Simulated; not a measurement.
**Run report: Mo, single-point calculation**

Mo (1 atom in the cell), computed with DFT, PBE, PAW with the program's default frozen-core files, scalar-relativistic, no spin polarisation.

It belongs to a series of runs on one base structure; here: volume scaled by 1.005, to set the pressure.

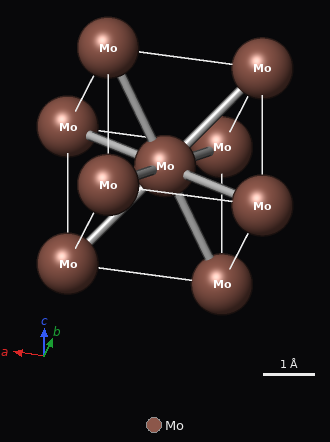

The input geometry (ball-and-stick view of the cell 2 times as large as that of the calculation, set on its symmetry axes, seen at an oblique angle).

The input
```yaml
crystal:
  lattice:
    - [-1.5832846279, 1.5832846279, 1.5832846279]
    - [1.5832846279, -1.5832846279, 1.5832846279]
    - [1.5832846279, 1.5832846279, -1.5832846279]
  atoms:
    - { symbol: Mo, position: [0.0, 0.0, 0.0] }
kpoints:
  mp_grid: { grid: [17, 17, 17] }
scf:
  occupations: { method: fermi_dirac, width: 0.08 }
hamiltonian:
  xc: pbe
  pseudopotentials: { kind: paw }
output:
  forces: true
  stress: true
  eigenvalues: true
  write_density: true
  write_potential: true
  elf: true
  volumetric_format: npy
```

Hardware: 1 thread of Intel Xeon (Emerald Rapids), 32 GiB of memory available, shared host.

Command:
```bash
dft run input.yaml --threads 1 --pin off --max-ram 3584MiB --backend cpu --events-out ev --progress --plain --runs-dir out
```

Log
```
Engine: dft, x86_64-unknown-linux-gnu
Pseudopotentials: kind: paw
Pseudopotential: Mo, paw, valence charge 14, recommended cutoff 420 eV (normal), Mo.paw
Functional definition: PBE
  parameter kappa = 0.804
  parameter beta = 0.06672455060314922
  exchange = pbe_x(kappa = kappa, mu = beta*pi^2/3)
  correlation = pbe_c(beta = beta)
Crystal: 1 atoms, lattice volume = 15.876 Å³
Basis set: ecut = 420 eV, 321 PW (Γ), exchange–correlation on 40×40×40 points (8 copies of the dense FFT grid, shifted against one another)
Bands: 11, of which v1, the nominal top of the filled ones, is band 7 counted from 1 (6 counted from 0)
Symmetry: 48 space group operations
Space group: Im-3m (ITA 229), of the structure as read, at distance tolerance 2.5e-5 Å
k-points: 165 of 4913
Non-local potential: Mo, projectors of the file, l = 0: 3, l = 1: 2, l = 2: 2, l = 3: 1
PAW form: soft (Blöchl's): semilocal exchange-correlation on the pseudo side does not see the compensation charge
PAW one-centre angular grid: Mo, 590 points (default); XC on 64 Gauss nodes
Initial density: superposition of atomic densities (neutral atoms: chi_scale 0, normalization atom), corrected by the library's trained network
Initial wavefunctions: pseudopotential atomic-orbital guess
Functional: x = pbe(κ = 0.804, μ = 0.2195149727645171), c = pbe(β = 0.06672455060314922)
SCF iter   1: F=—  HF=-4956.029261 eV  |F-HF|=—  |Δ(HF+E_count)|=         —  Δρ=3.08e-3  dr2=8.72e-4  ethr=1.77e-3  ⟨swp⟩=5.0  Hψ=10613  notcnv=0
preconditioner: auto → none  [metal: Δε(μ)=0.059 eV  Ē_g=8.200 eV  σ=0.080 eV  W_gap=0.18  n_scr=0 (ndim 8)  ℏωp=22.8 eV  f_vac=0.000  D(μ)=0.53/eV (n_scr^D=0)]
SCF iter   2: F=—  HF=-4956.029157 eV  |F-HF|=—  |Δ(HF+E_count)|=   1.03e-4  Δρ=1.47e-3  dr2=1.35e-4  ethr=6.23e-6  ⟨swp⟩=2.5  Hψ=3968  notcnv=0
SCF iter   3: F=—  HF=-4956.029167 eV  |F-HF|=—  |Δ(HF+E_count)|=   9.41e-6  Δρ=3.50e-4  dr2=1.23e-5  ethr=9.68e-7  ⟨swp⟩=2.0  Hψ=2947  notcnv=0
SCF iter   4: F=—  HF=-4956.029165 eV  |F-HF|=—  |Δ(HF+E_count)|=   1.20e-6  Δρ=5.36e-5  dr2=1.54e-7  ethr=8.77e-8  ⟨swp⟩=2.2  Hψ=2237  notcnv=0
iter 5 did not close the SCF: its close was put off for the readings that it lacked (scf_convergence_deferred on its scf_iter line)
SCF iter   5: F=-4956.029165 eV  HF=-4956.029165 eV  |F-HF|=3.25e-8  |Δ(HF+E_count)|=   3.15e-8  Δρ=2.57e-5  dr2=4.26e-8  ethr=1.10e-9  ⟨swp⟩=2.0  Hψ=2975  notcnv=0
SCF iter   6: F=-4956.029165 eV  HF=-4956.029165 eV  |F-HF|=3.14e-9  |Δ(HF+E_count)|=   1.66e-8  Δρ=8.81e-6  dr2=4.34e-9  ethr=3.04e-10  ⟨swp⟩=4.6  Hψ=9238  notcnv=0
SCF 1 converged in 6 iterations: F = -4956.029165 eV  dr2 = 4.34e-9
  greatest PAW one-centre occupation: 0.998 electrons in one spin orbital (limit 2), on the Mo atom at site 0 (counted from 0), in its partial waves of l = 0
SCF converged after 6 iterations
Free energy (F): -4956.029165 eV
Harris-Foulkes:  -4956.029165 eV  (|F-HF|=3.14e-9)
Internal energy: -4956.017178 eV  (E = F + TS)
E sigma→0 (E₀):  -4956.023172 eV
Entropy (-TS):   -0.011987 eV (-11.987 meV/atom)
Fermi energy:    20.749325 eV
--- Per-component energies (eV) ---
  E_band       = -59.985389
  E_kinetic    = 440.344884
  E_local      = -794.847438  (includes V_loc(G=0)·N_el)
  E_nonlocal   = 142.483421
  E_hartree    = 262.353294
  E_xc         = -183.404566
  E_vxc        = -228.894218  (∫ρ·V_xc dr)
  E_paw        = -3201.141198  (= ΣΔE_a)
  E_vpaw       = -143.777171  (= ΣTr[D̂ρ^β])
  E_aug_tail   = 0.000043  (compensation charges beyond the density's cutoff)
  E_ewald      = -1621.805617
  E_smearing   = -0.011987  (= −TS)
  E_closure    = 0.000000  (closes the sum)
  Σ components = -4956.029165   (vs F -4956.029165, Δ=0.00e0)
--- Forces (eV/Å), atoms counted from 1 ---
  atom   1  Mo    -0.00000000    -0.00000000    -0.00000000
  max |Σ_I F_I| component: 1.08e-32 eV/Å
--- Stress (GPa, compression-positive) ---
       -1.283757      -0.000000      -0.000000
       -0.000000      -1.283757       0.000000
        0.000000      -0.000000      -1.283757
  P = ⅓ Tr σ = -1.2838 GPa (-12.838 kbar)
--- Band table (eV; the first three rows and the last of 165) ---
  k-point 0: bands = ["-40.5602", "-13.8542", "-13.8542", "-13.8542", "13.5511", "19.3887", "19.3887", "19.3887", "22.3548", "22.3548", "35.3998"]
  k-point 1: bands = ["-40.5520", "-13.9023", "-13.8691", "-13.8545", "13.7018", "19.3043", "19.3753", "19.5295", "22.2304", "22.3572", "35.5106"]
  k-point 2: bands = ["-40.5284", "-14.0388", "-13.9115", "-13.8555", "14.1298", "19.0717", "19.3143", "19.9455", "21.9657", "22.3706", "35.7651"]
  k-point 164: bands = ["-40.1399", "-14.7749", "-14.7663", "-14.7663", "15.4493", "15.4748", "24.3869", "24.3869", "24.5463", "29.4394", "29.9640"]
```

File rho_z.tsv
```
# z_ang	rho[e/angstrom^3]
# format = dft-planar-average/11
# lattice	-1.583284628	1.583284628	1.583284628
# lattice	1.583284628	-1.583284628	1.583284628
# lattice	1.583284628	1.583284628	-1.583284628
# sites	1
# site	42	0.000000000	0.000000000	0.000000000
0.000000	1.590015e0
0.137116	1.554187e0
0.274233	1.445510e0
0.411349	1.267502e0
0.548466	1.041394e0
0.685582	8.063358e-1
0.822699	6.027662e-1
0.959815	4.556066e-1
1.096932	3.677627e-1
1.234048	3.255814e-1
1.371165	3.135458e-1
1.508281	3.255814e-1
1.645398	3.677627e-1
1.782514	4.556066e-1
1.919631	6.027662e-1
2.056747	8.063358e-1
2.193864	1.041394e0
2.330980	1.267502e0
2.468096	1.445510e0
2.605213	1.554187e0
```

File v_z.tsv
```
# z_ang	v_es[eV]	v_tot[eV]
# format = dft-planar-average/11
# xc	pbe
# density_cutoff_ev	1680
# datasets	Mo=:simpson_from_first_knot:soft
# lattice	-1.583284628	1.583284628	1.583284628
# lattice	1.583284628	-1.583284628	1.583284628
# lattice	1.583284628	1.583284628	-1.583284628
# sites	1
# site	42	0.000000000	0.000000000	0.000000000
0.000000	-2.665014e0	-1.814436e1
0.137116	-2.137623e0	-1.751959e1
0.274233	-6.036630e-1	-1.568911e1
0.411349	1.797669e0	-1.279472e1
0.548466	4.846834e0	-9.085562e0
0.685582	8.248866e0	-4.920348e0
0.822699	1.164114e1	-7.569892e-1
0.959815	1.463162e1	2.908970e0
1.096932	1.688458e1	5.659040e0
1.234048	1.822291e1	7.280194e0
1.371165	1.865415e1	7.798662e0
1.508281	1.822291e1	7.280194e0
1.645398	1.688458e1	5.659040e0
1.782514	1.463162e1	2.908970e0
1.919631	1.164114e1	-7.569892e-1
2.056747	8.248866e0	-4.920348e0
2.193864	4.846834e0	-9.085562e0
2.330980	1.797669e0	-1.279472e1
2.468096	-6.036630e-1	-1.568911e1
2.605213	-2.137623e0	-1.751959e1
```

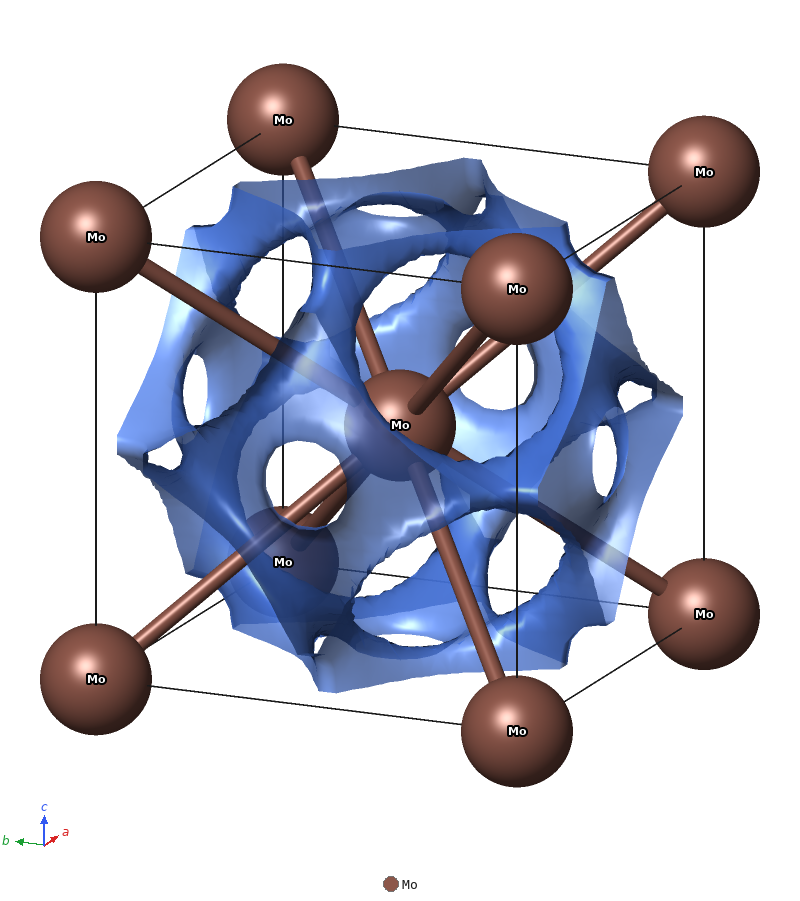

Isosurface of the ELF at 0.4 (blue), seen at an oblique angle. Only the valence region is drawn (cores and ρ < 0.01 e/Å³ removed). Sticks mark near contacts. The outline is the cell set on symmetry axes. The ELF exceeds this value in one network that runs through the whole crystal, counted in one cell of 2 atoms.  Values along the shortest contacts: Mo–Mo (2.74 Å): the ELF is about 0.30 at the midpoint; no localised pair between them. Core electrons are frozen (PAW), so the fields are smoothed inside the atomic spheres.

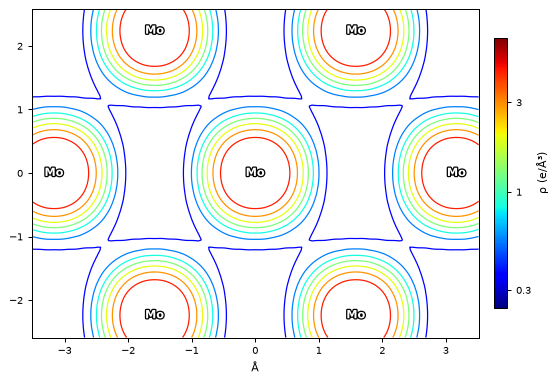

Valence electron density on the (101) plane of the conventional cell. Mo–Mo (2.74 Å): ρ at the midpoint is about 0.37 e/Å³. Away from the nuclei the density in this plane falls to 0.24 e/Å³ at its lowest.

Key numbers

- outcome: converged
- space group (tolerance 0.01 Å): Im-3m (229)
- electrons treated: 14
- free energy: −4956.0292 eV
- Fermi energy: 20.749 eV
- pressure: −1.28 GPa
- largest force (length of the vector): under 0.001 eV/Å
- wall time: 1.2 s
- peak memory: 0.36 GiB
